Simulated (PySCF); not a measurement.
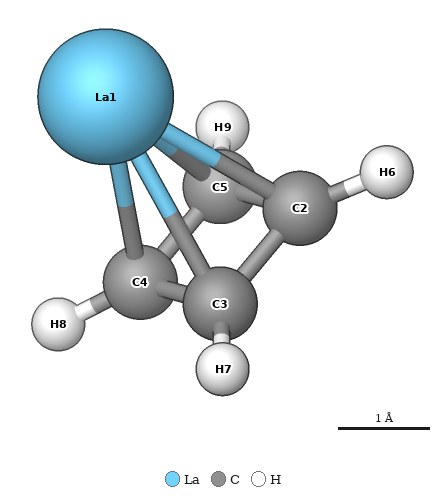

The input geometry of the first run (ball-and-stick view, seen at a tilt; atoms are numbered from 1 in the order of the input). Sticks mark near contacts. Bond lengths as drawn: C–C 1.46 Å, C–H 1.09 Å and C–La 2.68 Å.

## C$_{4}$H$_{4}$La: a changed input and its effect

System: C$_{4}$H$_{4}$La, charge +1.
Method of the first run: RKS PBE0, La def2-SVP with ECP46, C def2-SVP, H def2-SVP; non-relativistic Hamiltonian with a scalar-relativistic core potential; density fitting (PySCF 2.14.0).

Text and figures count atoms from 1; the logs count them from 0 in places.

### Input file, the first run
```python
mol = gto.M(atom='''
La     0.00000     0.00000     0.00000
C      1.03000     0.00000     2.47420
C      0.00000     1.03000     2.47420
C     -1.03000     0.00000     2.47420
C     -0.00000    -1.03000     2.47420
H      2.12000     0.00000     2.52420
H      0.00000     2.12000     2.52420
H     -2.12000     0.00000     2.52420
H     -0.00000    -2.12000     2.52420''',
    basis={'La': 'def2-SVP', 'C': 'def2-SVP', 'H': 'def2-SVP'},
    ecp={'La': 'def2-SVP'},
    charge=1, spin=0)
mf = dft.RKS(mol, xc='PBE0')
mf.grids.atom_grid = (50, 194)  # f atoms: at least (60, 302), unpruned
mf = mf.density_fit()  # La def2-universal-JKFIT, C def2-universal-JKFIT, H def2-universal-JKFIT
mf.conv_tol = 1e-08; mf.max_cycle = 55
mf.kernel(dm0)
```

The script is an equivalent of the set-up of the self-consistent field. The run itself was carried out by a driver, which started from the orbitals of the step before it where there was one and computed the further properties.

Launched with:
```bash
OMP_NUM_THREADS=2 python <driver script>
```

Hardware: 2 threads of Arm Neoverse V1, 24 GiB of memory available, shared host.

### Output (the first run)
```
init E= -186.276615902206
  HOMO = -0.417373093851943  LUMO = -0.286007918976616  gap/eV = 3.57463
cycle= 1 E= -185.622634585456  delta_E= 0.654  |g|= 0.738  |ddm|= 4.47
cycle= 2 E= -182.339643710205  delta_E= 3.28  |g|= 3.27  |ddm|= 3.92
  HOMO = -0.308116957954711  LUMO = -0.225893421774939  gap/eV = 2.23742
cycle= 3 E= -185.782482858413  delta_E= -3.44  |g|= 0.328  |ddm|= 3.25
  HOMO = -0.349289487867137  LUMO = -0.24837203444429  gap/eV = 2.74610
cycle= 4 E= -185.800357569129  delta_E= -0.0179  |g|= 0.161  |ddm|= 0.514
  HOMO = -0.347007831109537  LUMO = -0.234015258127932  gap/eV = 3.07468
cycle= 5 E= -185.810273542962  delta_E= -0.00992  |g|= 0.034  |ddm|= 0.219
  HOMO = -0.348594163537492  LUMO = -0.231377521978852  gap/eV = 3.18963
cycle= 6 E= -185.810727681216  delta_E= -0.000454  |g|= 0.0048  |ddm|= 0.0562
  HOMO = -0.348640994687213  LUMO = -0.231717516449391  gap/eV = 3.18165
cycle= 7 E= -185.810735418836  delta_E= -7.74e-06  |g|= 0.00106  |ddm|= 0.0096
  HOMO = -0.348641502766458  LUMO = -0.231725366308558  gap/eV = 3.18145
cycle= 8 E= -185.81073564464  delta_E= -2.26e-07  |g|= 0.000593  |ddm|= 0.00151
  HOMO = -0.348657887425387  LUMO = -0.231736707188647  gap/eV = 3.18159
cycle= 9 E= -185.810735737617  delta_E= -9.3e-08  |g|= 4.37e-05  |ddm|= 0.000637
  HOMO = -0.348654721111435  LUMO = -0.231737384251387  gap/eV = 3.18148
cycle= 10 E= -185.810735738428  delta_E= -8.1e-10  |g|= 6.96e-06  |ddm|= 7.82e-05
  HOMO = -0.348655511063243  LUMO = -0.231737702004489  gap/eV = 3.18150
Extra cycle  E= -185.810735738441  delta_E= -1.39e-11  |g|= 6.01e-06  |ddm|= 2.23e-05
converged SCF energy = -185.810735738441
```

For the second run the input was changed thus:
```diff
-La     0.00000     0.00000     0.00000
-C      1.03000     0.00000     2.47420
-C      0.00000     1.03000     2.47420
-C     -1.03000     0.00000     2.47420
-C     -0.00000    -1.03000     2.47420
-H      2.12000     0.00000     2.52420
-H      0.00000     2.12000     2.52420
-H     -2.12000     0.00000     2.52420
-H     -0.00000    -2.12000     2.52420''',
+La    -0.12040     0.05851    -0.64761
+C      0.93700    -0.07453     2.00435
+C      0.08263     0.89871     1.71323
+C     -1.03864     0.01226     1.46330
+C     -0.02610    -0.82769     1.71511
+H      2.38861    -0.01595     2.02203
+H     -0.01004     1.92542     1.55239
+H     -1.98537     0.20215     2.03139
+H     -0.22767    -2.17888     2.06186''',
```

Predict how the results change.

With the same method and basis, the second run lies 109.7 kcal/mol higher. The HOMO goes from −9.49 to −9.55 eV. On the same kind of shared host the second run took about 1.5 times as long.

### Output (the second run)
```
init E= -185.341905199147
  HOMO = -0.557857162091665  LUMO = -0.390541052614605  gap/eV = 4.55290
cycle= 1 E= -185.489311446135  delta_E= -0.147  |g|= 0.65  |ddm|= 2.74
  HOMO = -0.277009667405334  LUMO = -0.262454592598357  gap/eV = 0.39606
cycle= 2 E= -184.210708005836  delta_E= 1.28  |g|= 2.13  |ddm|= 3.26
  HOMO = -0.328669278359017  LUMO = -0.217977000259158  gap/eV = 3.01209
cycle= 3 E= -185.621411919661  delta_E= -1.41  |g|= 0.224  |ddm|= 2.41
  HOMO = -0.345770754416971  LUMO = -0.23809287216876  gap/eV = 2.93006
cycle= 4 E= -185.628824309933  delta_E= -0.00741  |g|= 0.153  |ddm|= 0.587
  HOMO = -0.351683760908132  LUMO = -0.234492517619767  gap/eV = 3.18894
cycle= 5 E= -185.635646577155  delta_E= -0.00682  |g|= 0.0296  |ddm|= 0.214
  HOMO = -0.350024197223064  LUMO = -0.231778123717549  gap/eV = 3.21764
cycle= 6 E= -185.635944579334  delta_E= -0.000298  |g|= 0.00835  |ddm|= 0.0606
  HOMO = -0.350835642281925  LUMO = -0.231626202763773  gap/eV = 3.24385
cycle= 7 E= -185.635969047505  delta_E= -2.45e-05  |g|= 0.00192  |ddm|= 0.0172
  HOMO = -0.350945392024325  LUMO = -0.231718290607388  gap/eV = 3.24433
cycle= 8 E= -185.635970855873  delta_E= -1.81e-06  |g|= 0.000733  |ddm|= 0.00485
  HOMO = -0.350970726204961  LUMO = -0.231698959791006  gap/eV = 3.24555
cycle= 9 E= -185.635971169687  delta_E= -3.14e-07  |g|= 0.000307  |ddm|= 0.00217
  HOMO = -0.350958673672288  LUMO = -0.231701690214123  gap/eV = 3.24515
cycle= 10 E= -185.635971235726  delta_E= -6.6e-08  |g|= 0.000151  |ddm|= 0.00104
  HOMO = -0.350956930700292  LUMO = -0.231698427235199  gap/eV = 3.24519
cycle= 11 E= -185.635971250207  delta_E= -1.45e-08  |g|= 6.35e-05  |ddm|= 0.000529
  HOMO = -0.350959529773144  LUMO = -0.231698663155596  gap/eV = 3.24525
cycle= 12 E= -185.635971252457  delta_E= -2.25e-09  |g|= 1.56e-05  |ddm|= 0.000211
  HOMO = -0.350959692786571  LUMO = -0.231695811513871  gap/eV = 3.24534
Extra cycle  E= -185.635971252428  delta_E= 2.9e-11  |g|= 2.49e-05  |ddm|= 8.31e-05
converged SCF energy = -185.635971252428
```

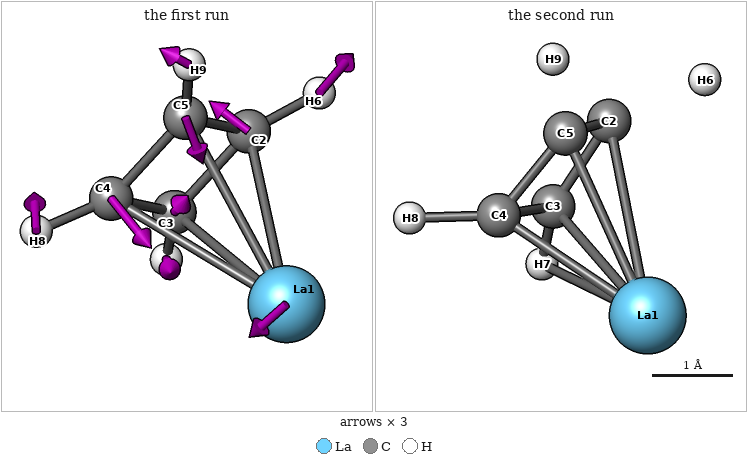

The two input geometries at one scale (ball-and-stick view, seen at a tilt). The pink arrows on the first give the shifts of the atoms after the best rigid fit, magnified 3 times. The atom that moves furthest after the best rigid fit is C4 (0.33 Å). Largest moves by element: C 0.33 Å, H 0.32 Å, La 0.24 Å. Among the contacts that change: La1–H7 3.296 → 2.887 Å, La1–C4 2.680 → 2.302 Å, C2–H6 1.091 → 1.453 Å, C5–H9 1.091 → 1.409 Å.

### The two runs side by side

```tsv
quantity	the first run	the second run
outcome	converged	converged
total energy (hartree)	−185.810736	−185.635971
HOMO (eV)	−9.49	−9.55
LUMO (eV)	−6.31	−6.30
basis functions	108	108
largest force (eV/Å)	–	19.844
wall time (shared host)	3.2 s	4.9 s
```
